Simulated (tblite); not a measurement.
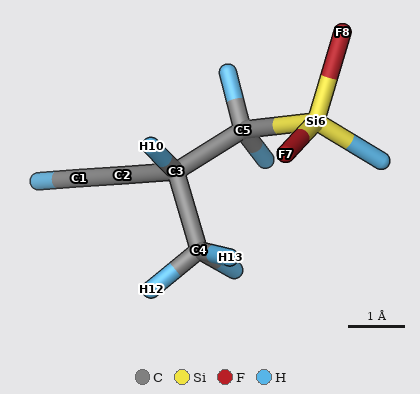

The input geometry (stick view, seen at a tilt; atoms are numbered from 1 in the order of the input).

**Run report: C5H8F2Si, geometry relaxation (part 1 of 2)**

- system: C5H8F2Si
- method: GFN2-xTB geometry optimisation, gas phase (tblite 0.8.0)

It belongs to a series of runs on one base structure; here: H on C replaced by ethynyl.

## Input file
```
{"job": {"kind": "relax", "xc": "GFN2-xTB", "basis": "xTB"}, "charge": 0, "multiplicity": 1}
C     -2.278000     1.968200     0.790700
C     -1.431200     1.131200     0.697200
C     -0.376100     0.077400     0.617400
C     -1.037600    -1.084700    -0.085800
C      0.704100     0.621500    -0.302000
Si     2.102700    -0.610500    -0.526100
F      1.887900    -1.927000     0.472500
F      3.610300     0.102800    -0.186900
H     -3.042700     2.705600     0.882400
H     -0.009200    -0.179000     1.605000
H     -1.204600    -0.843800    -1.152100
H     -2.051300    -1.335100     0.333600
H     -0.445400    -2.016100    -0.035400
H      1.167000     1.537000     0.117100
H      0.251800     0.847500    -1.295900
H      2.144600    -0.986000    -1.943000
```

The first line tells a small driver script what to run in tblite; the rest is the geometry in Å.

Run as:
```bash
OMP_NUM_THREADS=1 python <driver script> task.json out
```

## What the program printed
```
step      E/eV     max force
  0    -707.97527    2.201
  1    -708.18344    2.764
  2    -708.14325    5.473
  3    -708.33252    0.606
  4    -708.35797    0.440
  5    -708.40431    0.508
  6    -708.41785    0.425
  7    -708.44201    0.363
  8    -708.45132    0.295
  9    -708.45910    0.181
 10    -708.46273    0.156
 11    -708.46652    0.158
 12    -708.46973    0.135
 13    -708.47284    0.137
 14    -708.47539    0.123
 15    -708.47740    0.116
 16    -708.47895    0.096
 17    -708.48039    0.100
 18    -708.48207    0.122
 19    -708.48401    0.124
 20    -708.48586    0.106
 21    -708.48724    0.083
 22    -708.48816    0.066
 23    -708.48877    0.068
 24    -708.48921    0.056
 25    -708.48957    0.054
 26    -708.48993    0.045
 27    -708.49034    0.049
 28    -708.49082    0.064
 29    -708.49142    0.078
 30    -708.49226    0.084
 31    -708.49341    0.096
 32    -708.49478    0.092
 33    -708.49613    0.092
 34    -708.49742    0.088
 35    -708.49897    0.086
 36    -708.50081    0.110
 37    -708.50225    0.085
 38    -708.50305    0.072
 39    -708.50353    0.063
 40    -708.50402    0.056
 41    -708.50474    0.076
 42    -708.50555    0.073
 43    -708.50617    0.056
 44    -708.50649    0.043
 45    -708.50681    0.048
 46    -708.50723    0.049
 47    -708.50765    0.041
 48    -708.50803    0.041
 49    -708.50841    0.050
 50    -708.50883    0.060
 51    -708.50924    0.057
 52    -708.50960    0.043
 53    -708.50993    0.040
 54    -708.51021    0.043
 55    -708.51046    0.034
 56    -708.51066    0.037
 57    -708.51087    0.040
 58    -708.51115    0.044
 59    -708.51151    0.043
 60    -708.51186    0.043
 61    -708.51217    0.042
 62    -708.51254    0.048
 63    -708.51315    0.076
 64    -708.51408    0.097
 65    -708.51507    0.091
 66    -708.51533    0.146
 67    -708.51631    0.044
 68    -708.51659    0.035
 69    -708.51697    0.041
 70    -708.51718    0.043
 71    -708.51745    0.032
 72    -708.51767    0.034
 73    -708.51786    0.039
 74    -708.51801    0.033
 75    -708.51814    0.031
 76    -708.51825    0.026
 77    -708.51840    0.034
 78    -708.51853    0.032
 79    -708.51862    0.020
 80    -708.51868    0.020
 81    -708.51872    0.018
 82    -708.51877    0.028
 83    -708.51883    0.024
 84    -708.51888    0.015
 85    -708.51892    0.014
 86    -708.51895    0.019
 87    -708.51900    0.028
 88    -708.51905    0.025
 89    -708.51909    0.016
 90    -708.51914    0.017
 91    -708.51920    0.021
 92    -708.51928    0.034
 93    -708.51938    0.033
 94    -708.51945    0.020
 95    -708.51948    0.015
 96    -708.51951    0.014
 97    -708.51954    0.020
 98    -708.51959    0.024
 99    -708.51965    0.020
100    -708.51969    0.014
101    -708.51972    0.015
102    -708.51974    0.013
103    -708.51976    0.010
```

## Trajectory as extended XYZ (Å, eV, eV/Å), 14 of the 104 frames kept, from step=0 to step=103
```
16
Properties=species:S:1:pos:R:3:forces:R:3 step=0 energy=-707.97527
C    -2.2780    1.9682    0.7907   -0.5510   0.5250   0.1030
C    -1.4312    1.1312    0.6972    0.8850  -0.7330   0.5070
C    -0.3761    0.0774    0.6174   -1.6000   1.2840  -0.6880
C    -1.0376   -1.0847   -0.0858   -1.0880  -1.4070  -0.2530
C     0.7041    0.6215   -0.3020    0.8250   0.4080   0.0230
Si    2.1027   -0.6105   -0.5261    1.4870  -0.4230   0.1750
F     1.8879   -1.9270    0.4725    0.5710   1.3500  -0.9530
F     3.6103    0.1028   -0.1869   -1.9100  -1.0650  -0.2470
H    -3.0427    2.7056    0.8824    0.4500  -0.4160  -0.1330
H    -0.0092   -0.1790    1.6050    0.0100   0.0080   0.1320
H    -1.2046   -0.8438   -1.1521    0.1000  -0.1010   0.5140
H    -2.0513   -1.3351    0.3336    0.9400   0.3250  -0.1890
H    -0.4454   -2.0161   -0.0354   -0.2100   0.5240  -0.0160
H     1.1670    1.5370    0.1171   -0.5510  -0.1410  -0.2630
H     0.2518    0.8475   -1.2959    0.3460   0.1150   0.7760
H     2.1446   -0.9860   -1.9430    0.2950  -0.2540   0.5100
16
Properties=species:S:1:pos:R:3:forces:R:3 step=8 energy=-708.45132
C    -2.2793    1.9692    0.8003   -0.1030   0.1170   0.0240
C    -1.4217    1.1385    0.7554   -0.0560  -0.0390  -0.1110
C    -0.4294    0.0994    0.5797    0.0260  -0.0430   0.0560
C    -1.0784   -1.1108   -0.1000    0.0300   0.0570   0.0370
C     0.7200    0.6413   -0.2803    0.0860  -0.0570  -0.1650
Si    2.1047   -0.5955   -0.5908    0.2040  -0.1180   0.0020
F     2.0094   -1.8370    0.4165    0.0200  -0.0260  -0.0250
F     3.5220    0.0060   -0.1568    0.0430   0.0540  -0.0240
H    -3.0252    2.6999    0.8747   -0.0410   0.0820   0.0410
H    -0.0531   -0.1773    1.5697    0.0250  -0.0970   0.0100
H    -1.2351   -0.8847   -1.1529   -0.1050  -0.0550   0.0070
H    -2.0384   -1.3337    0.3585   -0.0030  -0.0330   0.0020
H    -0.4406   -1.9866   -0.0229   -0.0070   0.0010   0.0080
H     1.1068    1.5713    0.1345    0.0270   0.0170   0.1680
H     0.3070    0.9028   -1.2521   -0.1750   0.1940  -0.1360
H     2.2239   -1.0940   -1.9449    0.0300  -0.0530   0.1060
16
Properties=species:S:1:pos:R:3:forces:R:3 step=16 energy=-708.47895
C    -2.2851    1.9852    0.8094    0.0030   0.0090  -0.0120
C    -1.4389    1.1433    0.7262   -0.0030  -0.0140  -0.0170
C    -0.4418    0.1011    0.5546    0.0240  -0.0430   0.0250
C    -1.0909   -1.1184   -0.1010   -0.0130   0.0070  -0.0100
C     0.7172    0.6435   -0.3004    0.0550  -0.0020  -0.0060
Si    2.1248   -0.5906   -0.5966    0.0050  -0.0520  -0.0300
F     2.0433   -1.8376    0.4070   -0.0180   0.0350   0.0420
F     3.5389    0.0242   -0.1616   -0.0720   0.0520  -0.0360
H    -3.0261    2.7226    0.8933    0.0100   0.0180   0.0280
H    -0.0579   -0.1879    1.5384   -0.0270   0.0230   0.0640
H    -1.2843   -0.9124   -1.1506   -0.0430  -0.0320  -0.0440
H    -2.0368   -1.3478    0.3824   -0.0150  -0.0390   0.0320
H    -0.4388   -1.9834   -0.0219   -0.0130  -0.0110  -0.0370
H     1.1125    1.5417    0.1776    0.0460   0.0370   0.0670
H     0.2910    0.9784   -1.2481    0.0540  -0.0120  -0.0750
H     2.2653   -1.1530   -1.9202    0.0090   0.0230   0.0100
16
Properties=species:S:1:pos:R:3:forces:R:3 step=24 energy=-708.48921
C    -2.2787    1.9946    0.8079   -0.0040   0.0130   0.0040
C    -1.4463    1.1422    0.6985    0.0090   0.0090  -0.0080
C    -0.4502    0.0977    0.5334   -0.0220  -0.0400   0.0140
C    -1.1037   -1.1292   -0.1071   -0.0120  -0.0190  -0.0200
C     0.7265    0.6403   -0.2996   -0.0060  -0.0200   0.0040
Si    2.1243   -0.5984   -0.6015    0.0190  -0.0100   0.0000
F     2.0491   -1.8180    0.4349    0.0240   0.0200   0.0270
F     3.5167    0.0771   -0.1894    0.0070  -0.0010  -0.0080
H    -3.0090    2.7386    0.9211    0.0000   0.0160  -0.0030
H    -0.0826   -0.1774    1.5290   -0.0020  -0.0230   0.0070
H    -1.3394   -0.9388   -1.1513   -0.0060   0.0470  -0.0290
H    -2.0295   -1.3731    0.4089   -0.0060  -0.0020   0.0290
H    -0.4446   -1.9906   -0.0506    0.0390   0.0020  -0.0100
H     1.1347    1.5142    0.2158    0.0010   0.0150   0.0060
H     0.3326    1.0089   -1.2490   -0.0140  -0.0080  -0.0210
H     2.2926   -1.1794   -1.9125   -0.0260   0.0020   0.0080
16
Properties=species:S:1:pos:R:3:forces:R:3 step=32 energy=-708.49478
C    -2.2666    2.0070    0.8109    0.0020   0.0120  -0.0090
C    -1.4495    1.1413    0.6879    0.0140   0.0110   0.0400
C    -0.4617    0.0869    0.5261   -0.0670  -0.0310   0.0550
C    -1.1163   -1.1317   -0.1242    0.0270  -0.0070  -0.0040
C     0.7237    0.6252   -0.2954   -0.0460   0.0030   0.0470
Si    2.1303   -0.5991   -0.5899    0.0390  -0.0270   0.0260
F     2.1004   -1.7759    0.4957   -0.0020  -0.0270   0.0100
F     3.5217    0.1029   -0.2238    0.0230   0.0190  -0.0310
H    -2.9836    2.7651    0.9260    0.0210  -0.0200  -0.0100
H    -0.1113   -0.2073    1.5228    0.0390   0.0480   0.0010
H    -1.3848   -0.9098   -1.1552   -0.0550  -0.0320   0.0220
H    -2.0132   -1.4100    0.4282    0.0250   0.0100  -0.0850
H    -0.4275   -1.9724   -0.1095   -0.0160  -0.0300  -0.0470
H     1.1255    1.4937    0.2308    0.0160   0.0840  -0.0050
H     0.3383    0.9942   -1.2476   -0.0160   0.0250  -0.0210
H     2.2669   -1.2011   -1.8942   -0.0030  -0.0360   0.0100
16
Properties=species:S:1:pos:R:3:forces:R:3 step=40 energy=-708.50402
C    -2.2402    2.0296    0.8114    0.0070  -0.0150   0.0010
C    -1.4544    1.1334    0.7003    0.0020  -0.0070  -0.0140
C    -0.4794    0.0670    0.5263   -0.0450  -0.0110   0.0320
C    -1.1313   -1.1375   -0.1587    0.0050   0.0210   0.0120
C     0.7165    0.6148   -0.2754   -0.0410   0.0080   0.0140
Si    2.1401   -0.5970   -0.5536    0.0280  -0.0130   0.0100
F     2.1931   -1.7150    0.5924   -0.0330   0.0130  -0.0040
F     3.5367    0.1472   -0.3074   -0.0220   0.0170  -0.0210
H    -2.9354    2.8087    0.9257    0.0320  -0.0450  -0.0060
H    -0.1339   -0.2377    1.5221    0.0090  -0.0230  -0.0250
H    -1.4831   -0.8734   -1.1551    0.0430   0.0230   0.0250
H    -1.9858   -1.4838    0.4208    0.0390   0.0130  -0.0100
H    -0.4132   -1.9516   -0.2423   -0.0410   0.0170  -0.0020
H     1.1012    1.4956    0.2450    0.0070   0.0320   0.0300
H     0.3383    0.9756   -1.2335    0.0040   0.0130  -0.0510
H     2.2234   -1.2669   -1.8293    0.0040  -0.0440   0.0080
16
Properties=species:S:1:pos:R:3:forces:R:3 step=48 energy=-708.50803
C    -2.2201    2.0302    0.8138   -0.0200   0.0130   0.0090
C    -1.4529    1.1177    0.7119    0.0160   0.0030  -0.0180
C    -0.4830    0.0513    0.5252   -0.0090   0.0160   0.0280
C    -1.1370   -1.1348   -0.1822   -0.0020   0.0220   0.0090
C     0.7114    0.6149   -0.2674   -0.0090  -0.0080   0.0050
Si    2.1400   -0.5936   -0.5359   -0.0110  -0.0050  -0.0120
F     2.2253   -1.6593    0.6564   -0.0040   0.0200   0.0330
F     3.5274    0.1884   -0.3761    0.0080  -0.0010   0.0000
H    -2.9009    2.8209    0.9237   -0.0080  -0.0180   0.0090
H    -0.1391   -0.2720    1.5142    0.0360  -0.0190   0.0070
H    -1.5250   -0.8289   -1.1510    0.0110  -0.0160  -0.0330
H    -1.9620   -1.5170    0.4138   -0.0350  -0.0020  -0.0020
H    -0.4140   -1.9345   -0.3236    0.0070  -0.0100  -0.0120
H     1.0807    1.4973    0.2643    0.0220  -0.0050  -0.0280
H     0.3410    0.9725   -1.2314   -0.0010   0.0220   0.0150
H     2.2006   -1.3441   -1.7673   -0.0010  -0.0120  -0.0100
```

Time and hardware: the GFN2-xTB geometry optimisation behind this (16 atoms in its input) took 1.1 s of wall time on one thread of Arm Neoverse N1, with a peak memory of 0.18 GiB. The host was shared with other jobs, which can slow a run.
